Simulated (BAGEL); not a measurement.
# HF/6-31G(d) (density fitting with cc-pvqz-jkfit, spherical functions) run of C6H12 (methylcyclopentane)

Aim: the energy change on altering one bond length of C6H12 (methylcyclopentane) at HF/6-31G* (density fitting with cc-pvqz-jkfit, spherical functions), from 2 runs. 

The results are computed with BAGEL 1.2.2.

4 further runs of the same task are left out: 3 that didn't finish, 1 set aside as unsound or not needed.

**1. The structure to begin with**

C6H12 has 18 atoms, charge 0, and is taken as a singlet. As SMILES, `CC1CCCC1`. Geometry: relaxed at PBE0-D4/def2-TZVP. This is one conformer, not always the lowest.

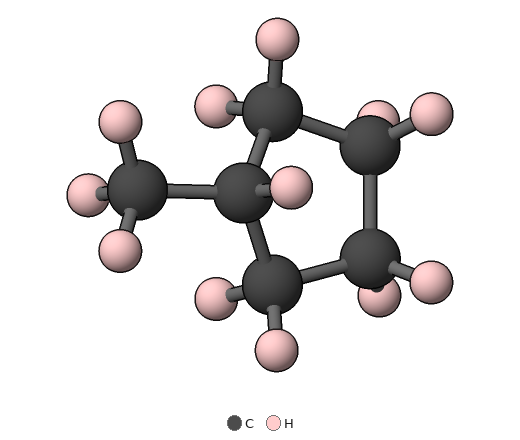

The structure, seen from a chosen angle (carbon dark grey, hydrogen pink).

**2. The energy at HF/6-31G(d) (density fitting with cc-pvqz-jkfit, spherical functions)**

Contents of job.json:

```json
{ "bagel" : [

{
  "title" : "molecule",
  "basis" : "6-31gs.json",
  "df_basis" : "cc-pvqz-jkfit",
  "angstrom" : true,
  "geometry" : [
    { "atom" : "C", "xyz" : [    1.205820,   -1.782710,    0.205580 ] },
    { "atom" : "C", "xyz" : [    0.653600,   -0.373720,    0.264760 ] },
    { "atom" : "C", "xyz" : [    0.403000,    0.269490,   -1.096340 ] },
    { "atom" : "C", "xyz" : [   -0.490040,    1.477080,   -0.795690 ] },
    { "atom" : "C", "xyz" : [   -1.228180,    1.130880,    0.519190 ] },
    { "atom" : "C", "xyz" : [   -0.716550,   -0.254930,    0.926780 ] },
    { "atom" : "H", "xyz" : [    0.522920,   -2.439790,   -0.342380 ] },
    { "atom" : "H", "xyz" : [    2.174220,   -1.813190,   -0.300730 ] },
    { "atom" : "H", "xyz" : [    1.340610,   -2.203190,    1.205640 ] },
    { "atom" : "H", "xyz" : [    1.357520,    0.263110,    0.818890 ] },
    { "atom" : "H", "xyz" : [   -0.129480,   -0.450460,   -1.729510 ] },
    { "atom" : "H", "xyz" : [    1.323880,    0.537670,   -1.620070 ] },
    { "atom" : "H", "xyz" : [    0.118950,    2.374720,   -0.662600 ] },
    { "atom" : "H", "xyz" : [   -1.179770,    1.688420,   -1.615150 ] },
    { "atom" : "H", "xyz" : [   -0.991360,    1.866510,    1.291780 ] },
    { "atom" : "H", "xyz" : [   -2.313350,    1.144350,    0.400200 ] },
    { "atom" : "H", "xyz" : [   -0.682870,   -0.397360,    2.009730 ] },
    { "atom" : "H", "xyz" : [   -1.368930,   -1.036890,    0.519920 ] }
  ]
},
{ "title" : "hf" },
{ "title" : "print", "file" : "orbitals.molden", "orbitals" : true }

]}
```

The basis set 6-31G* is read from a file made from the Basis Set Exchange's data (not shown).

Started as:

```console
$ BAGEL_NUM_THREADS=1 BAGEL job.json > job.out
```

The log of the run:

```text
* using 1 threads per process

  ===============================================================
  ===============================================================

  *** Geometry ***

  { "atom" : "C", "xyz" : [      2.278670,     -3.368834,      0.388490 ] },
  { "atom" : "C", "xyz" : [      1.235125,     -0.706228,      0.500324 ] },
  { "atom" : "C", "xyz" : [      0.761560,      0.509262,     -2.071782 ] },
  { "atom" : "C", "xyz" : [     -0.926041,      2.791277,     -1.503636 ] },
  { "atom" : "C", "xyz" : [     -2.320924,      2.137053,      0.981127 ] },
  { "atom" : "C", "xyz" : [     -1.354083,     -0.481748,      1.751360 ] },
  { "atom" : "H", "xyz" : [      0.988176,     -4.610535,     -0.647004 ] },
  { "atom" : "H", "xyz" : [      4.108680,     -3.426433,     -0.568297 ] },
  { "atom" : "H", "xyz" : [      2.533386,     -4.163426,      2.278329 ] },
  { "atom" : "H", "xyz" : [      2.565341,      0.497206,      1.547478 ] },
  { "atom" : "H", "xyz" : [     -0.244682,     -0.851246,     -3.268300 ] },
  { "atom" : "H", "xyz" : [      2.501771,      1.016049,     -3.061489 ] },
  { "atom" : "H", "xyz" : [      0.224783,      4.487570,     -1.252133 ] },
  { "atom" : "H", "xyz" : [     -2.229442,      3.190651,     -3.052191 ] },
  { "atom" : "H", "xyz" : [     -1.873399,      3.527193,      2.441110 ] },
  { "atom" : "H", "xyz" : [     -4.371598,      2.162508,      0.756268 ] },
  { "atom" : "H", "xyz" : [     -1.290437,     -0.750902,      3.797839 ] },
  { "atom" : "H", "xyz" : [     -2.586903,     -1.959438,      0.982506 ] },

  Number of auxiliary basis functions:     1248

  Since a DF basis is specified, we compute 2- and 3-index integrals:
    o Being stored without compression. Storage requirement is 0.116 GB

  Number of basis functions:      108
  Number of electrons      :       48

    * METHOD: MOLECULE                             2.57

  *** RHF ***

  === Nuclear Repulsion ===
   254.0673730286

      * DIIS with orbital gradients will be used.

  === RHF iteration (6-31gs.json) ===
      0       -234.03095638          0.01341307           0.41
      1       -234.17478688          0.00499806           0.40
      2       -234.19532873          0.00181485           0.40
      3       -234.19785429          0.00020582           0.40
      4       -234.19789788          0.00005501           0.40
      5       -234.19790134          0.00000892           0.40
      6       -234.19790144          0.00000208           0.40
      7       -234.19790145          0.00000063           0.40
      8       -234.19790145          0.00000020           0.40
      9       -234.19790145          0.00000005           0.40
     10       -234.19790145          0.00000002           0.40
     11       -234.19790145          0.00000001           0.40
    * SCF iteration converged.

    * Permanent dipole moment:
           (   -0.012756,    -0.024481,    -0.013359) a.u.

    * METHOD: HF                                   5.60

    * METHOD: PRINT                                0.03

  ===============================================================
```

It took 8.4 s on 1 thread of Arm Neoverse V1, shared host; peak memory 0.37 GiB.

**3. The distorted shape at the same level**

Contents of job.json:

```json
{ "bagel" : [

{
  "title" : "molecule",
  "basis" : "6-31gs.json",
  "df_basis" : "cc-pvqz-jkfit",
  "angstrom" : true,
  "geometry" : [
    { "atom" : "C", "xyz" : [       1.097984,      -1.446312,      -0.594500 ] },
    { "atom" : "C", "xyz" : [       0.545764,      -0.037322,      -0.535320 ] },
    { "atom" : "C", "xyz" : [       0.295164,       0.605888,      -1.896420 ] },
    { "atom" : "C", "xyz" : [      -0.597876,       1.813478,      -1.595770 ] },
    { "atom" : "C", "xyz" : [      -1.336016,       1.467278,      -0.280890 ] },
    { "atom" : "C", "xyz" : [      -0.824386,       0.081468,       0.126700 ] },
    { "atom" : "H", "xyz" : [       0.415084,      -2.103392,      -1.142460 ] },
    { "atom" : "H", "xyz" : [       2.066384,      -1.476792,      -1.100810 ] },
    { "atom" : "H", "xyz" : [       1.340610,      -2.203190,       1.205640 ] },
    { "atom" : "H", "xyz" : [       1.249684,       0.599508,       0.018810 ] },
    { "atom" : "H", "xyz" : [      -0.237316,      -0.114062,      -2.529590 ] },
    { "atom" : "H", "xyz" : [       1.216044,       0.874068,      -2.420150 ] },
    { "atom" : "H", "xyz" : [       0.011114,       2.711118,      -1.462680 ] },
    { "atom" : "H", "xyz" : [      -1.287606,       2.024818,      -2.415230 ] },
    { "atom" : "H", "xyz" : [      -1.099196,       2.202908,       0.491700 ] },
    { "atom" : "H", "xyz" : [      -2.421186,       1.480748,      -0.399880 ] },
    { "atom" : "H", "xyz" : [      -0.790706,      -0.060962,       1.209650 ] },
    { "atom" : "H", "xyz" : [      -1.476766,      -0.700492,      -0.280160 ] }
  ]
},

{
  "title" : "hf"
},

{
  "title" : "print",
  "file" : "orbitals.molden",
  "orbitals" : true
}

]}
```

The basis set 6-31G* is read from a file made from the Basis Set Exchange's data (not shown).

Started as:

```console
$ BAGEL_NUM_THREADS=1 BAGEL job.json > job.out
```

The log of the run:

```text
* using 1 threads per process

  ===============================================================
  ===============================================================

  *** Geometry ***

  { "atom" : "C", "xyz" : [      2.074889,     -2.733134,     -1.123442 ] },
  { "atom" : "C", "xyz" : [      1.031344,     -0.070528,     -1.011608 ] },
  { "atom" : "C", "xyz" : [      0.557779,      1.144962,     -3.583714 ] },
  { "atom" : "C", "xyz" : [     -1.129822,      3.426977,     -3.015568 ] },
  { "atom" : "C", "xyz" : [     -2.524704,      2.772754,     -0.530805 ] },
  { "atom" : "C", "xyz" : [     -1.557864,      0.153952,      0.239428 ] },
  { "atom" : "H", "xyz" : [      0.784395,     -3.974835,     -2.158937 ] },
  { "atom" : "H", "xyz" : [      3.904900,     -2.790732,     -2.080229 ] },
  { "atom" : "H", "xyz" : [      2.533386,     -4.163426,      2.278329 ] },
  { "atom" : "H", "xyz" : [      2.361561,      1.132906,      0.035546 ] },
  { "atom" : "H", "xyz" : [     -0.448462,     -0.215546,     -4.780232 ] },
  { "atom" : "H", "xyz" : [      2.297990,      1.651749,     -4.573421 ] },
  { "atom" : "H", "xyz" : [      0.021002,      5.123271,     -2.764065 ] },
  { "atom" : "H", "xyz" : [     -2.433223,      3.826351,     -4.564123 ] },
  { "atom" : "H", "xyz" : [     -2.077179,      4.162893,      0.929178 ] },
  { "atom" : "H", "xyz" : [     -4.575378,      2.798208,     -0.755664 ] },
  { "atom" : "H", "xyz" : [     -1.494218,     -0.115201,      2.285907 ] },
  { "atom" : "H", "xyz" : [     -2.790683,     -1.323738,     -0.529426 ] },

  Number of auxiliary basis functions:     1248

  Since a DF basis is specified, we compute 2- and 3-index integrals:
    o Being stored without compression. Storage requirement is 0.116 GB

  Number of basis functions:      108
  Number of electrons      :       48

    * METHOD: MOLECULE                             2.58

  *** RHF ***

  === Nuclear Repulsion ===
   251.5631055661

      * DIIS with orbital gradients will be used.

  === RHF iteration (6-31gs.json) ===
      0       -233.87566488          0.01350917           0.41
      1       -234.02363981          0.00580413           0.40
      2       -234.05232563          0.00196535           0.40
      3       -234.05587172          0.00024766           0.40
      4       -234.05594991          0.00008982           0.40
      5       -234.05596297          0.00002444           0.40
      6       -234.05596406          0.00000724           0.40
      7       -234.05596415          0.00000236           0.40
      8       -234.05596416          0.00000071           0.40
      9       -234.05596416          0.00000026           0.40
     10       -234.05596416          0.00000008           0.40
     11       -234.05596416          0.00000004           0.40
     12       -234.05596416          0.00000001           0.40
     13       -234.05596416          0.00000000           0.40
    * SCF iteration converged.

    * Permanent dipole moment:
           (    0.150807,    -0.411784,     0.569731) a.u.

    * METHOD: HF                                   6.44

    * METHOD: PRINT                                0.03

  ===============================================================
```

It took 9.3 s on 1 thread of Arm Neoverse V1, shared host; peak memory 0.37 GiB.

**4. Outcome**

Level: HF/6-31G* (density fitting with cc-pvqz-jkfit, spherical functions).

| quantity | value |
| --- | --- |
| first shape: total energy | -234.19790 Eh |
| first shape: dipole moment | 0.08 D |
| first shape: HOMO energy | -11.95 eV |
| first shape: LUMO energy | 6.04 eV |
| first shape: HOMO–LUMO gap | 17.98 eV |
| distorted shape: total energy | -234.05596 Eh |
| distorted shape: dipole moment | 1.83 D |
| distorted shape: HOMO energy | -9.66 eV |
| distorted shape: LUMO energy | 2.80 eV |
| distorted shape: HOMO–LUMO gap | 12.46 eV |
| energy change with the C1–H9 bond stretched from 1.093 to 1.968 Å | 3.862 eV |

**Reading.** With the C1–H9 bond stretched from 1.093 to 1.968 Å the energy rises by 3.86 eV (373 kJ/mol). The first shape isn't relaxed at this level, so the change isn't measured from a minimum. A restricted reference can't describe the breaking bond well at this length.
